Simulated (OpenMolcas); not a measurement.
**Run report: SiCl2 (charge +1), single-point calculation**

System: SiCl2, charge +1, multiplicity 2.
Method: CASSCF/STO-3G (OpenMolcas 26.06).

The geometry is that of the parent species in another charge or spin state. The geometry comes from this level: GFN2-xTB.

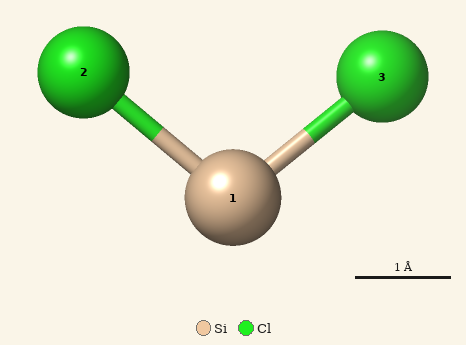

The structure (ball-and-stick view, seen on its broad side; atoms are numbered from 1 in the order of the input).

Input file
```
* Cl2Si CASSCF

&GATEWAY
 BasLib=$CurrDir
 Coord=coord.xyz
 Basis=STO-3G
 Group=NoSym

&SEWARD

&RASSCF
 FileOrb=$CurrDir/step1.RasOrb
 Spin=2
 Nactel=3 0 0
 Inactive=22
 Ras2=3
 OrbListing=Nothing
```

File coord.xyz
```
3

Si     0.005140    -0.006950    -0.869340
Cl     1.581630    -0.018940     0.444080
Cl    -1.586770     0.025890     0.425270
```

Command:
```bash
export MOLCAS_MEM=1860
pymolcas step2.inp > step2.log
```

What the program printed
```
--- Start Module: gateway ---

                                              &GATEWAY

                       available to each process: 1.9 GB of memory, 1 thread

 Basis Set     1 Label: SI.STO-3G
 Basis set is read from library:.
 basistype.tbl is not found

 Basis Set     2 Label: CL.STO-3G
 Basis set is read from library:.
 basistype.tbl is not found

++    Symmetry information:
      ---------------------

                    Character Table for C1

                             E
                    a        1  x, y, xy, Rz, z, xz, Ry, yz, Rx, I
--

++    Basis set information:
      ----------------------

      Basis set label: SI.STO-3G.........

      Electronic valence basis set:
      ------------------
      Associated Effective Charge  14.000000 au
      Associated Actual Charge     14.000000 au
      Nuclear Model: Point charge

      Shell  nPrim  nBasis  Cartesian Spherical Contaminant
         s       9       3        X
         p       6       2        X

      Basis set label: CL.STO-3G.........

      Electronic valence basis set:
      ------------------
      Associated Effective Charge  17.000000 au
      Associated Actual Charge     17.000000 au
      Nuclear Model: Point charge

      Shell  nPrim  nBasis  Cartesian Spherical Contaminant
         s       9       3        X
         p       6       2        X
--

++    Molecular structure info:
      -------------------------

                    ************************************************
                    **** Cartesian Coordinates / bohr, angstrom ****
                    ************************************************

     Center  Label                x              y              z                     x              y              z
        1      SI1              0.009713      -0.013134      -1.642815              0.005140      -0.006950      -0.869340
        2      CL2              2.988848      -0.035791       0.839190              1.581630      -0.018940       0.444080
        3      CL3             -2.998561       0.048925       0.803644             -1.586770       0.025890       0.425270

                    ***************************************
                    *    InterNuclear Distances / bohr    *
                    ***************************************

               1 SI1           2 CL2           3 CL3
    1 SI1      0.000000
    2 CL2      3.877641        0.000000
    3 CL3      3.877979        5.988113        0.000000

                    *******************************************
                    *    InterNuclear Distances / angstrom    *
                    *******************************************

               1 SI1           2 CL2           3 CL3
    1 SI1      0.000000
    2 CL2      2.051959        0.000000
    3 CL3      2.052138        3.168773        0.000000
--

            Nuclear Potential Energy            171.01197864 au

--- Stop Module: gateway /rc=_RC_ALL_IS_WELL_ ---

--- Start Module: seward ---

                                              &SEWARD

                       available to each process: 1.9 GB of memory, 1 thread

               SEWARD will generate:
                  Multipole Moment integrals up to order  2
                  Kinetic Energy integrals
                  Nuclear Attraction integrals (point charge)
                  One-Electron Hamiltonian integrals
                  Velocity integrals
                  Orbital angular momentum around ( -0.0007   0.0009   0.1173 )
                  Velocity quadrupole around ( -0.0007   0.0009   0.1173 )
                  Two-Electron Repulsion integrals

                   Integrals are discarded if absolute value <: 1.00E-14
                   Integral cutoff threshold is set to       <: 1.00E-16

            Nuclear Potential Energy            171.01197864 au

      Basis set specifications :
      Symmetry species         a
      Basis functions           27

--- Stop Module: seward /rc=_RC_ALL_IS_WELL_ ---
--- Module seward spent 1 second ---

--- Start Module: rasscf ---

                                              &RASSCF

                       available to each process: 1.9 GB of memory, 1 thread

      Header of the ONEINT file:
      --------------------------

      OrdInt status: non-squared

      Cartesian coordinates in angstrom:
      -----------------------------------------------------
      No.  Label        X            Y            Z
      -----------------------------------------------------
       1   SI1        0.00514000  -0.00695000  -0.86934000
       2   CL2        1.58163000  -0.01894000   0.44408000
       3   CL3       -1.58677000   0.02589000   0.42527000
      -----------------------------------------------------
      Nuclear repulsion energy =  171.01197864

++    Wave function specifications:
      -----------------------------

      Number of closed shell electrons          44
      Number of electrons in active shells       3
      Max number of holes in RAS1 space          0
      Max nr of electrons in RAS3 space          0
      Number of inactive orbitals               22
      Number of active orbitals                  3
      Number of secondary orbitals               2
      Spin quantum number                      0.5
      State symmetry                             1
--

++    Orbital specifications:
      -----------------------

      Symmetry species                           1
                                                 a
      Frozen orbitals                            0
      Inactive orbitals                         22
      Active orbitals                            3
      RAS1 orbitals                              0
      RAS2 orbitals                              3
      RAS3 orbitals                              0
      Secondary orbitals                         2
      Deleted orbitals                           0
      Number of basis functions                 27
--

++    CI expansion specifications:
      ----------------------------

      Number of CSFs                             8
      Number of determinants                     9
      Number of root(s) required                 1
      Root chosen for geometry opt.              1
      CI root used                               1

      highest root included in the CI            1
      max. size of the explicit Hamiltonian      8
--

++    Optimization specifications:
      ----------------------------

      RASSCF algorithm: Conventional
      Maximum number of macro iterations       200
      Maximum number of SX iterations          100
      Threshold for RASSCF energy            1.000E-08
      Threshold for max MO rotation          1.000E-01
      Threshold for max BLB element          1.000E-04
      Level shift parameter                  5.000E-01
      Make Quasi-Newton update
--

      The MO-coefficients are taken from the file:
      step1.RasOrb
      Title: RASSCF canonical orbitals for CASPT2

      Total molecular charge    1.00

      ************************************************************************************************************************
      *                                            Wave function control section                                             *
      ************************************************************************************************************************

                                         RASSCF iterations: Energy and convergence statistics
                                         ----------------------------------------------------

          iter iter root      energy       change     param      element    value   shift minimum  type update hh:mm:ss
 Nr of preliminary CI iterations:   1
      Total energies have been shifted. Add                -1000.00 au
        1   1    8    1  -194.54857671    0.00E+00  -2.70E-02   21  25 1  3.31E-05   0.31   0.00    SX    NO    0:00:00
        2   1    8    1  -194.54857713   -4.17E-07* -3.20E-02   21  25 1  2.05E-05   0.31   0.00    SX    NO    0:00:00
        3   1    9    1  -194.54857775   -6.19E-07* -4.92E-02   21  25 1  1.48E-05   0.31   0.00    SX    NO    0:00:00
        4   1   10    1  -194.54859045   -1.27E-05*  6.01E-01*  18  23 1 -1.77E-04*  0.31   0.00    SX    NO    0:00:00
        5   1   10    1  -194.55089069   -2.30E-03* -3.55E-01*  21  25 1 -2.50E-03*  0.30   0.00    SX    NO    0:00:00
        6   1    7    1  -194.55297308   -2.08E-03* -2.77E-01*  21  25 1 -3.46E-03*  0.30   1.76    QN   YES    0:00:00
        7   1    7    1  -194.55380001   -8.27E-04*  6.45E-02   21  25 1 -1.79E-03*  0.30   1.22    QN   YES    0:00:00
        8   1    7    1  -194.55384613   -4.61E-05*  1.13E-02   21  25 1 -9.77E-04*  0.30   1.21    QN   YES    0:00:00
        9   1    7    1  -194.55385420   -8.08E-06*  3.93E-03   20  24 1  6.92E-04*  0.30   1.73    QN   YES    0:00:00
       10   1    6    1  -194.55386008   -5.88E-06*  4.32E-03   20  26 1 -2.58E-04*  0.30   1.24    QN   YES    0:00:00
       11   1    6    1  -194.55386112   -1.04E-06* -2.34E-03   20  26 1 -1.74E-04*  0.30   1.37    QN   YES    0:00:00
       12   1    5    1  -194.55386136   -2.42E-07* -7.13E-04   21  25 1  1.06E-04*  0.30   1.22    QN   YES    0:00:00
       13   1    5    1  -194.55386141   -5.25E-08* -6.19E-04   21  25 1  5.84E-05   0.30   1.49    QN   YES    0:00:00
       14   1    5    1  -194.55386143   -1.82E-08* -2.10E-04   21  25 1  1.68E-05   0.30   1.17    QN   YES    0:00:00
       15   1    4    1  -194.55386143   -2.57E-09   1.02E-04   20  26 1  7.85E-06   0.30   1.51    QN   YES    0:00:00
      Convergence after 15 iterations
       16   1    4    1  -194.55386144   -7.12E-10   1.02E-04   19  24 1  3.24E-06   0.30   1.51    QN   YES    0:00:00

      ************************************************************************************************************************
                                                      Wave function printout:
                       occupation of active orbitals, and spin coupling of open shells (u,d: Spin up or down)
      ************************************************************************************************************************

      Note: transformation to natural orbitals
      has been made, which may change the order of the CSFs.

      printout of CI-coefficients larger than  0.05 for root  1
      energy=   -1194.553861
      conf/sym  111     Coeff  Weight
             1  2u0   0.99643 0.99287
             7  u02  -0.06214 0.00386
             8  0u2   0.05704 0.00325

      Natural orbitals and occupation numbers for root  1
      sym 1:   1.989620   0.996151   0.014229

      ************************************************************************************************************************
      *                                                    Final results                                                     *
      ************************************************************************************************************************

++    Final optimization conditions:
      ------------------------------

      Average CI energy                           -1194.55386144
      RASSCF energy for state  1                  -1194.55386144
      Super-CI energy                                -0.00000000
      RASSCF energy change                           -0.00000000
      Max change in MO coefficients               9.978E-05
      Max non-diagonal density matrix element     1.023E-04
      Maximum BLB matrix element                  3.240E-06
      (orbital pair  19,  24 in symmetry   1)
      Norm of electronic gradient            6.814E-06
--

      Final state energy(ies):
      ------------------------

::    RASSCF root number  1 Total energy:  -1194.55386144
      Von Neumann Entropy (Root   1) =  0.55908

      Mulliken population analysis for root number:  1
      -----------------------------------------------

++    Molecular charges:
      ------------------

      Mulliken charges per centre
      ---------------------------

                SI1     CL2     CL3
      Total   12.8192 17.0904 17.0904

      N-E      1.1808 -0.0904 -0.0904

      Total electronic charge=   47.000000

      Total            charge=    1.000000
--

      Expectation values of various properties for root number:  1
      -----------------------------------------------------------

++    Molecular properties:
      ---------------------

      Charge (e):
                      =    1.0000
      Dipole Moment (debye):
      Origin of the operator (angstrom)=   -0.0004    0.0005    0.0621
                   X=  3.2823E-02               Y= -4.4347E-02               Z= -5.5464E+00           Total=  5.5467E+00
      Center of Charge (angstrom)
                     X=    0.00646663               Y=   -0.00873658               Z=   -1.09264284
      Quadrupole Moment (debye*angstrom):
      Origin of the operator (angstrom)=   -0.0004    0.0005    0.0621
                  XX= -3.3635E+01              XY=  5.0235E-02              XZ= -4.5510E-02              YY= -3.0072E+01
                  YZ=  3.2275E-02              ZZ= -2.6071E+01
      In traceless form (debye*angstrom)
                  XX= -5.5638E+00              XY=  7.5353E-02              XZ= -6.8265E-02              YY= -2.1844E-01
                  YZ=  4.8412E-02              ZZ=  5.7822E+00
--

      Mulliken spin population analysis for root number:  1
      ---------------------------------------------------

++    Molecular charges:
      ------------------

      Mulliken spin population per centre
      ---------------------------

                SI1     CL2     CL3
      Total    0.6716  0.1641  0.1642

      Total electronic spin=    1.000000
--

      Average orbitals are written to the RASORB file
      Natural orbitals for root   1 are written to the RASORB.1 file
      Spin density orbitals for root   1 are written to the SPDORB.1 file

--- Stop Module: rasscf /rc=_RC_ALL_IS_WELL_ ---
--- Module rasscf spent 1 second ---

.##################.
.# Happy landing! #.
.##################.

    Timing: Wall=2.91 User=2.06 System=0.65
```

Summary

```json
{"quantity": "outcome", "value": "converged"}
{"quantity": "total energy", "value": "−1194.553861 hartree"}
{"quantity": "CASSCF energy", "value": "−1194.553861 hartree"}
{"quantity": "basis functions", "value": "27"}
{"quantity": "hardware", "value": "1 thread of AMD EPYC (Zen 3), 192 GiB of memory available, shared host"}
{"quantity": "wall time", "value": "3.3 s"}
{"quantity": "peak memory", "value": "0.37 GiB"}
```

Notes

The record of the run, not the program, notes: an active orbital turned away from the chosen space.
